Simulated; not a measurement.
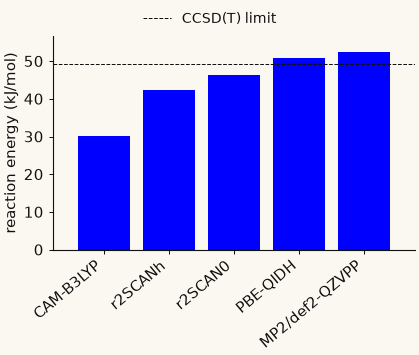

Electronic reaction energy of CH₄BrGaS ([CH3][Ga]([SH])[Br]) + HF (F) → CH₄FGaS ([CH3][Ga]([F])[SH]) + HBr (Br) (SMILES in brackets) at several levels (functionals in def2-TZVPP unless a basis is named), isolated molecules at PBE0-D4 triple-zeta geometries, minima by their frequencies, no zero-point or thermal terms. The line is frozen-core CCSD(T) at the basis limit (MP2 extrapolated from triple and quadruple zeta, plus CCSD(T) less MP2 in a smaller set). PBE-QIDH holds a correlation term that converges slowly with the basis, so part of the distance to the limit is basis error. No dispersion term is added to PBE-QIDH. The distance of MP2/def2-QZVPP to the limit includes basis error. The limit lies 4.9 kJ/mol from CCSD(T)/def2-TZVPP, so the line itself is uncertain by a part of that.

Which level comes closest to the line (CCSD(T) limit), and which misses most?

Answer. Closest PBE-QIDH (50.9 kJ/mol), against 49.2 kJ/mol; farthest CAM-B3LYP (30.3 kJ/mol).

What range do the values span, the line included?

Answer. From 30.3 kJ/mol (CAM-B3LYP) to 52.5 kJ/mol (MP2/def2-QZVPP).

Note: no scalar relativity up to krypton; outer-core shells are correlated without core-valence functions, which makes the correlated values less sure.
